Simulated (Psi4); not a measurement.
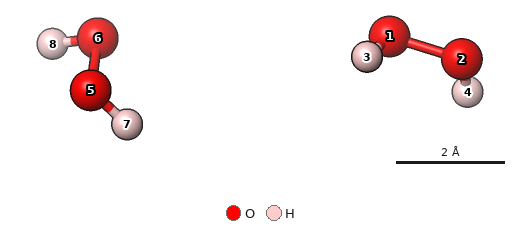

*The structure (ball-and-stick view, seen at a tilt; atoms are numbered from 1 in the order of the input).*

Bond lengths as drawn: H–O 0.96 Å and O–O 1.43 Å.

Run report: H4O4, interaction calculation (part 1 of 2)

System: H4O4.
Method: BLYP/6-31+G*, RKS (Psi4 1.11).

### The input (calc.inp)
```
memory 1600 mb

molecule {
  0 1
  O     -0.486800    -0.581120     0.030600
  O      0.048300     0.728380     0.206900
  H      0.186400    -1.117020     0.467400
  H      0.252100     0.969780    -0.704900
  --
  0 1
  O      0.335310    -6.148220    -0.843430
  O     -0.996740    -5.869960    -1.268210
  H      0.817170    -5.420500    -1.255030
  H     -1.167240    -6.621840    -1.848540
  units angstrom
  symmetry c1
  no_reorient
  no_com
}

set globals {
  reference rks
}

E, wfn = energy("blyp/6-31+G*", bsse_type=['cp', 'nocp'], return_wfn=True)
```

Launched with:
```bash
psi4 -n 1 calc.inp calc.out
```

### The program's output
```
Psi4 1.11 release

  //>>>>>>>>>>>>>>>>>>>>>>>>>>>>>>>>>>>//
  //   ManyBody Setup: N-Body Levels 2 //
  //<<<<<<<<<<<<<<<<<<<<<<<<<<<<<<<<<<<//

    Model chemistry "(auto)" (§A):          5
        Number of 1-body computations:      4 (nocp: 2, cp: 2, vmfc_compute: 0)
        Number of 2-body computations:      1 (nocp: 1, cp: 1, vmfc_compute: 0)

    -----------------------------------------------------------------------
                               Psi4 1.11 release

    h
    h
    h

    -----------------------------------------------------------------------

    Memory:     1.5 GiB
    Threads:    1
                ecpint, einsums, f̶o̶r̶t̶e̶, gauxc, gcp, g̶d̶m̶a̶, geometric, g̶p̶u̶_̶d̶f̶c̶c̶,
                i̶n̶t̶e̶g̶r̶a̶t̶o̶r̶x̶x̶, i̶p̶i̶, libefp, m̶d̶i̶, m̶p̶2̶d̶, m̶r̶c̶c̶, ooo,
                o̶p̶e̶n̶f̶e̶r̶m̶i̶o̶n̶p̶s̶i̶4̶, pcmsolver, p̶s̶i̶4̶f̶o̶c̶k̶c̶i̶, p̶s̶i̶x̶a̶s̶,
                p̶y̶e̶i̶n̶s̶u̶m̶s̶, r̶e̶s̶p̶, s̶i̶m̶i̶n̶t̶, s̶n̶s̶m̶p̶2̶,
                v̶2̶r̶d̶m̶_̶c̶a̶s̶s̶c̶f̶

   => Loading Basis Set <=

    Name: 6-31+G*
    Role: ORBITAL
    Keyword: BASIS

         ---------------------------------------------------------
                                   SCF
                              RKS Reference
                        1 Threads,   1525 MiB Core
         ---------------------------------------------------------

  ==> Geometry <==

    Molecular point group: c1
    Full point group: C1

    Geometry (in Bohr), charge = 0, multiplicity = 1:

       Center              X                  Y                   Z               Mass
    ------------   -----------------  -----------------  -----------------  -----------------
         O           -0.919918677873    -1.098157646026     0.057825619439    15.994914619570
         O            0.091273771860     1.376438715261     0.390984335357    15.994914619570
         H            0.352244949785    -2.110861876659     0.883257991039     1.007825032230
         H            0.476399956228     1.832618601947    -1.332067945835     1.007825032230

  Running in c1 symmetry.

  Rotational constants: A =      4.90267  B =      0.88068  C =      0.83042 [cm^-1]
  Rotational constants: A = 146978.46465  B =  26402.17794  C =  24895.27013 [MHz]
  Nuclear repulsion =   37.283118773713888

  Charge       = 0
  Multiplicity = 1
  Electrons    = 18
  Nalpha       = 9
  Nbeta        = 9

  ==> Algorithm <==

  SCF Algorithm Type is DF.
  DIIS enabled.
  MOM disabled.
  Fractional occupation disabled.
  Guess Type is SAD.
  Energy threshold   = 1.00e-06
  Density threshold  = 1.00e-06
  Integral threshold = 1.00e-12

  ==> Primary Basis <==

  Basis Set: 6-31+G*
    Blend: 6-31+G*
    Number of shells: 20
    Number of basis functions: 42
    Number of Cartesian functions: 42
    Spherical Harmonics?: false
    Max angular momentum: 2

  ==> DFT Potential <==

   => LibXC <=

    Version 7.1.2

   => Composite Functional: BLYP <=

    BLYP GGA Exchange-Correlation Functional

    Deriv               =              1
    GGA                 =           TRUE
    Meta                =          FALSE

    Exchange Hybrid     =          FALSE
    MP2 Hybrid          =          FALSE

   => Exchange Functionals <=

    1.0000     XC_GGA_X_B88

   => Correlation Functionals <=

    1.0000     XC_GGA_C_LYP

   => LibXC Density Thresholds  <==

    XC_GGA_C_LYP:  1.00E-14
    XC_GGA_X_B88:  1.00E-15

   => Molecular Quadrature <=

    Radial Scheme          =       TREUTLER
    Pruning Scheme         =           NONE
    Nuclear Scheme         =       TREUTLER

    Blocking Scheme        =         OCTREE
    BS radius alpha        =              1
    Pruning alpha          =              1
    Radial Points          =             75
    Spherical Points       =            302
    Total Points           =          88376
    Total Blocks           =            706
    Max Points             =            256
    Max Functions          =             42
    Weights Tolerance      =       1.00E-15

   => Loading Basis Set <=

    Name: (6-31+G* AUX)
    Role: JKFIT
    Keyword: DF_BASIS_SCF

  ==> Integral Setup <==

  DFHelper Memory: AOs need 0.004 GiB; user supplied 1.014 GiB.
  SCF_SUBTYPE=INCORE selected. In-core MEM_DF algorithm will be used.
  Using in-core AOs.

  ==> MemDFJK: Density-Fitted J/K Matrices <==

    J tasked:                   Yes
    K tasked:                    No
    wK tasked:                   No
    Memory [MiB]:              1038
    Algorithm:                 Core
    Schwarz Cutoff:           1E-12
    Mask sparsity (%):       0.0000
    Fitting Condition:        1E-10

   => Auxiliary Basis Set <=

  Basis Set: (6-31+G* AUX)
    Blend: HEAVY-AUG-CC-PVDZ-JKFIT
    Number of shells: 74
    Number of basis functions: 252
    Number of Cartesian functions: 252
    Spherical Harmonics?: false
    Max angular momentum: 3

  Cached 100.0% of DFT collocation blocks in 0.103 [GiB].

  Minimum eigenvalue in the overlap matrix is 1.3165790048E-03.
  Reciprocal condition number of the overlap matrix is 1.9737294882E-04.
    Using symmetric orthogonalization.

  ==> Pre-Iterations <==

  SCF Guess: Superposition of Atomic Densities via on-the-fly atomic UHF (no occupation information).

   -------------------------
    Irrep   Nso     Nmo
   -------------------------
     A         42      42
   -------------------------
    Total      42      42
   -------------------------

  ==> Iterations <==

                           Total Energy        Delta E     RMS |[F,P]|

   @DF-RKS iter SAD:  -151.21672547962439   -1.51217e+02   0.00000e+00
   @DF-RKS iter   1:  -151.37305207807438   -1.56327e-01   1.48542e-02 ADIIS/DIIS
   @DF-RKS iter   2:  -150.96482425565637    4.08228e-01   2.82089e-02 ADIIS/DIIS
   @DF-RKS iter   3:  -151.52644941410651   -5.61625e-01   1.66073e-03 ADIIS/DIIS
   @DF-RKS iter   4:  -151.52809184765061   -1.64243e-03   3.35397e-04 ADIIS/DIIS
   @DF-RKS iter   5:  -151.52817042012995   -7.85725e-05   5.73365e-05 DIIS
   @DF-RKS iter   6:  -151.52817277459332   -2.35446e-06   9.10659e-06 DIIS
   @DF-RKS iter   7:  -151.52817283749374   -6.29004e-08   1.22203e-06 DIIS
   @DF-RKS iter   8:  -151.52817283706932    4.24421e-10   1.48581e-06 DIIS
   @DF-RKS iter   9:  -151.52817283847878   -1.40946e-09   5.80546e-08 DIIS
  Energy and wave function converged.

  ==> Post-Iterations <==

   Electrons on quadrature grid:
      Ntotal   =   17.9999998474 ; deviation = -1.526e-07

    Orbital Energies [Eh]
    ---------------------

    Doubly Occupied:

       1A    -18.871812     2A    -18.871798     3A     -1.045878
       4A     -0.824759     5A     -0.501481     6A     -0.442956
       7A     -0.377536     8A     -0.272655     9A     -0.231457

    Virtual:

      10A     -0.034898    11A      0.010220    12A      0.065753
      13A      0.126126    14A      0.127192    15A      0.161977
      16A      0.173037    17A      0.180505    18A      0.193642
      19A      0.262572    20A      0.303920    21A      0.903840
      22A      0.933329    23A      0.982683    24A      1.011474
      25A      1.012053    26A      1.080972    27A      1.130679
      28A      1.145446    29A      1.238386    30A      1.437361
      31A      1.461683    32A      1.546395    33A      1.592068
      34A      1.741454    35A      1.930792    36A      2.247334
      37A      2.276763    38A      2.411434    39A      2.465572
      40A      2.976136    41A      3.542748    42A      3.935669

    Final Occupation by Irrep:
              A
    DOCC [     9 ]
    NA   [     9 ]
    NB   [     9 ]

  @DF-RKS Final Energy:  -151.52817283847878

   => Energetics <=

    Nuclear Repulsion Energy =             37.2831187737138876
    One-Electron Energy =                -281.9522850120254702
    Two-Electron Energy =                 110.9372722514487464
    DFT Exchange-Correlation Energy =     -17.7962788516159485
    Empirical Dispersion Energy =           0.0000000000000000
    VV10 Nonlocal Energy =                  0.0000000000000000
    Total Energy =                       -151.5281728384787812

Computation Completed

Properties will be evaluated at   0.000000,   0.000000,   0.000000 [a0]

Properties computed using the SCF density matrix

 Multipole Moments:

 ------------------------------------------------------------------------------------
     Multipole            Electronic (a.u.)      Nuclear  (a.u.)        Total (a.u.)
 ------------------------------------------------------------------------------------

 L = 1.  Multiply by 2.5417464519 to convert [e a0] to [Debye]
 Dipole X            :          6.4390509           -5.8005143            0.6385366
 Dipole Y            :         -2.1624040            1.9480053           -0.2143988
 Dipole Z            :         -3.4874962            3.1416697           -0.3458265
 Magnitude           :                                                    0.7571603

 ------------------------------------------------------------------------------------

	total time  =          2 seconds =       0.03 minutes

    Psi4 run time: 0:00:02.08

    -----------------------------------------------------------------------
                               Psi4 1.11 release

    h
    h
    h

    -----------------------------------------------------------------------

    Memory:     1.5 GiB
    Threads:    1
                ecpint, einsums, f̶o̶r̶t̶e̶, gauxc, gcp, g̶d̶m̶a̶, geometric, g̶p̶u̶_̶d̶f̶c̶c̶,
                i̶n̶t̶e̶g̶r̶a̶t̶o̶r̶x̶x̶, i̶p̶i̶, libefp, m̶d̶i̶, m̶p̶2̶d̶, m̶r̶c̶c̶, ooo,
                o̶p̶e̶n̶f̶e̶r̶m̶i̶o̶n̶p̶s̶i̶4̶, pcmsolver, p̶s̶i̶4̶f̶o̶c̶k̶c̶i̶, p̶s̶i̶x̶a̶s̶,
                p̶y̶e̶i̶n̶s̶u̶m̶s̶, r̶e̶s̶p̶, s̶i̶m̶i̶n̶t̶, s̶n̶s̶m̶p̶2̶,
                v̶2̶r̶d̶m̶_̶c̶a̶s̶s̶c̶f̶

  ==> Geometry <==

    Molecular point group: c1
    Full point group: C1

    Geometry (in Bohr), charge = 0, multiplicity = 1:

       Center              X                  Y                   Z               Mass
    ------------   -----------------  -----------------  -----------------  -----------------
         O            0.633644067127   -11.618451959062    -1.593851705995    15.994914619570
         O           -1.883565618289   -11.092616767392    -2.396569569567    15.994914619570
         H            1.544227497940   -10.243260463044    -2.371662979233     1.007825032230
         H           -2.205763922679   -12.513464046602    -3.493234331954     1.007825032230

  Running in c1 symmetry.

  Rotational constants: A =      0.90958  B =      0.01324  C =      0.01306 [cm^-1]
  Rotational constants: A =  27268.59416  B =    396.86813  C =    391.49746 [MHz]
  Nuclear repulsion =   37.283024673254900

  Charge       = 0
  Multiplicity = 1
  Electrons    = 18
  Nalpha       = 9
  Nbeta        = 9

   => Molecular Quadrature <=

    Radial Scheme          =       TREUTLER
    Pruning Scheme         =           NONE
    Nuclear Scheme         =       TREUTLER

    Blocking Scheme        =         OCTREE
    BS radius alpha        =              1
    Pruning alpha          =              1
    Radial Points          =             75
    Spherical Points       =            302
    Total Points           =          88377
    Total Blocks           =            704
    Max Points             =            256
    Max Functions          =             42
    Weights Tolerance      =       1.00E-15

   => Auxiliary Basis Set <=

  Basis Set: (6-31+G* AUX)
    Blend: HEAVY-AUG-CC-PVDZ-JKFIT
    Number of shells: 74
    Number of basis functions: 252
    Number of Cartesian functions: 252
    Spherical Harmonics?: false
    Max angular momentum: 3

  Cached 100.0% of DFT collocation blocks in 0.103 [GiB].

  Minimum eigenvalue in the overlap matrix is 1.3166067155E-03.
  Reciprocal condition number of the overlap matrix is 1.9737532852E-04.
    Using symmetric orthogonalization.

  ==> Iterations <==

                           Total Energy        Delta E     RMS |[F,P]|

   @DF-RKS iter SAD:  -151.21672004346462   -1.51217e+02   0.00000e+00
   @DF-RKS iter   1:  -151.37305323511271   -1.56333e-01   1.48542e-02 ADIIS/DIIS
   @DF-RKS iter   2:  -150.96483434345939    4.08219e-01   2.82086e-02 ADIIS/DIIS
   @DF-RKS iter   3:  -151.52644971032083   -5.61615e-01   1.66071e-03 ADIIS/DIIS
   @DF-RKS iter   4:  -151.52809209594867   -1.64239e-03   3.35395e-04 ADIIS/DIIS
   @DF-RKS iter   5:  -151.52817066798869   -7.85720e-05   5.73356e-05 DIIS
   @DF-RKS iter   6:  -151.52817302232523   -2.35434e-06   9.11099e-06 DIIS
   @DF-RKS iter   7:  -151.52817308514426   -6.28190e-08   1.30401e-06 DIIS
   @DF-RKS iter   8:  -151.52817308476443    3.79828e-10   1.53116e-06 DIIS
   @DF-RKS iter   9:  -151.52817308626192   -1.49748e-09   5.67155e-08 DIIS
  Energy and wave function converged.

  ==> Post-Iterations <==

   Electrons on quadrature grid:
      Ntotal   =   17.9999998473 ; deviation = -1.527e-07

    Final Occupation by Irrep:
              A
    DOCC [     9 ]
    NA   [     9 ]
    NB   [     9 ]

  @DF-RKS Final Energy:  -151.52817308626192

   => Energetics <=

    Nuclear Repulsion Energy =             37.2830246732549000
    One-Electron Energy =                -281.9520961324522546
    Two-Electron Energy =                 110.9371767281998871
    DFT Exchange-Correlation Energy =     -17.7962783552644268
    Empirical Dispersion Energy =           0.0000000000000000
    VV10 Nonlocal Energy =                  0.0000000000000000
    Total Energy =                       -151.5281730862619156

Computation Completed

Properties will be evaluated at   0.000000,   0.000000,   0.000000 [a0]

Properties computed using the SCF density matrix

 Multipole Moments:

 ------------------------------------------------------------------------------------
     Multipole            Electronic (a.u.)      Nuclear  (a.u.)        Total (a.u.)
 ------------------------------------------------------------------------------------

 L = 1.  Multiply by 2.5417464519 to convert [e a0] to [Debye]
 Dipole X            :         10.8875801          -10.6609088            0.2266713
 Dipole Y            :        204.4276960         -204.4452743           -0.0175784
 Dipole Z            :         37.0660562          -37.7882675           -0.7222114
 Magnitude           :                                                    0.7571513

 ------------------------------------------------------------------------------------

	total time  =          1 seconds =       0.02 minutes

    Psi4 run time: 0:00:01.58

    -----------------------------------------------------------------------
                               Psi4 1.11 release

    h
    h
    h

    -----------------------------------------------------------------------
```

Timing: the Psi4 run behind this (8 atoms in its input) took 18 s of wall time on one thread of Intel Xeon Platinum 8259CL (Skylake/Cascade Lake). The host was shared, so the time is rough.
